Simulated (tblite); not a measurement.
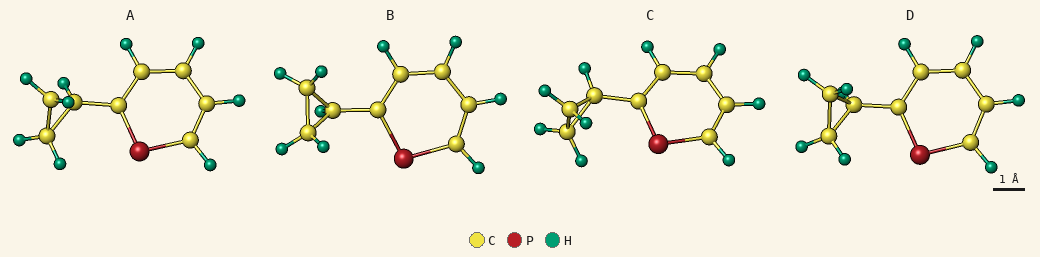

4 geometries from one relaxation of C8H9P, in shuffled order. The picture is a ball-and-stick view, seen face on.

Computed with tblite 0.8.0, GFN2-xTB geometry optimisation, gas phase. 

Put them in the order of the run, from the start to the converged end.

B, D, A, C. They are steps 0, 79, 92, 127, at +0.515 eV, +0.107 eV, +0.070 eV relative to the last. After 127 geometry steps the energy has fallen by 0.515 eV. An H atom moves most after the best rigid fit: 1.81 Å. Largest moves by element: H 1.81 Å, P 1.47 Å, C 0.91 Å. Near-neighbour distances that change, for instance: C–P 1.858 → 1.753 Å, C–P 1.832 → 1.730 Å, C–C 1.418 → 1.385 Å, C–C 1.505 → 1.478 Å. Among the angles between lasting bonds that change: C–C–C 123.5° → 118.7°, C–C–P 120.4° → 123.2°, C–C–H 119.2° → 117.0°. Groups turn about C–C by about 100°. Cost: 0.97 s on 1 thread of Intel(R) Xeon(R) Platinum 8488C, with other jobs on the host.
